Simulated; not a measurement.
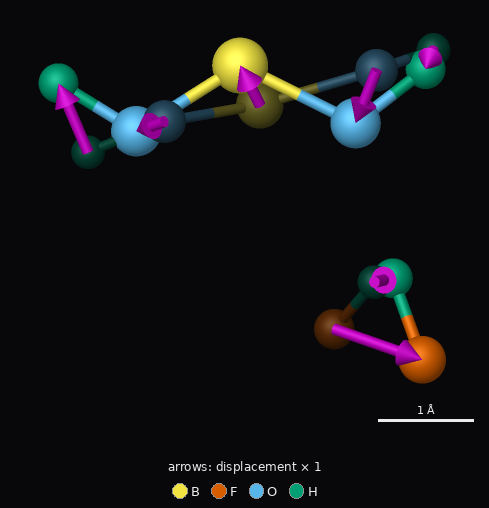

A relaxation of BH$_{3}$O$_{2}$F (multiplicity 2). The starting structure is drawn faded, the final one solid; purple arrows show the displacements, at their true length. The two geometries are superimposed by the best rigid fit.

The picture is a ball-and-stick view, seen at a tilt.

The run was meant to prepare an end point of a later path (reaction) calculation, from a guessed geometry; whether the relaxed structure still is that end point isn't judged here.

All numbers below come from UKS CAM-B3LYP/def2-SVP.

The input:
```yaml
crystal:
  periodic: [false, false, false]
  atoms:
    - { symbol: B, position_ang: [-0.101409, -0.628156, -0.460007] }
    - { symbol: F, position_ang: [-0.10866, -0.500954, 2.063234] }
    - { symbol: O, position_ang: [1.096081, 0.006788, -0.367737] }
    - { symbol: H, position_ang: [1.835492, -0.603047, -0.477205] }
    - { symbol: O, position_ang: [-1.23636, 0.096664, -0.491218] }
    - { symbol: H, position_ang: [-2.024269, -0.460921, -0.486847] }
    - { symbol: H, position_ang: [0.329225, 0.291026, 1.813381] }
magnetization:
  spin_polarized: true
  initial_magnetization: 1
basis:
  gaussian: { orbitals: def2-SVP }
hamiltonian:
  xc: cam_b3lyp
relax:
  f_tol: 0.03
  max_steps: 50
```

Launched with:
```bash
dft run input.yaml --threads 4 --pin off --max-ram 5120MiB --backend cpu --events-out ev --progress --plain --runs-dir out
```

### Describe the change and its energy.

Over 21 accepted moves (27 points after the start) the energy falls by 15.2 kJ/mol. The largest force component goes from 0.53 to 0.015 eV/Å. The line search rejected the trial steps at points 1, 8, 12, 14, 17, 23 of the run, counted from 0. The forces were under the threshold at step 16 (counted from 0), but the run went on from there. F2 moves most after the best rigid fit: 1.07 Å. By element the largest moves are F 1.07 Å, H 0.80 Å, O 0.64 Å, B 0.52 Å. Among the contacts that change: B1–O5 1.347 → 1.335 Å. Among the angles between lasting bonds that change: B1–O3–H4 111.9° → 114.9°.

Limits of the set-up: the start holds two separate molecules, 2.3 Å apart at their closest, whose relative position is a soft coordinate and is computed without a dispersion correction.

A run of the CAM-B3LYP/def2-SVP relaxation behind this (7 atoms in its input) needed 29 s on 4 threads of Arm Neoverse V1, with a peak memory of 0.18 GiB. The host was shared, so the time is rough. The program was a development build.
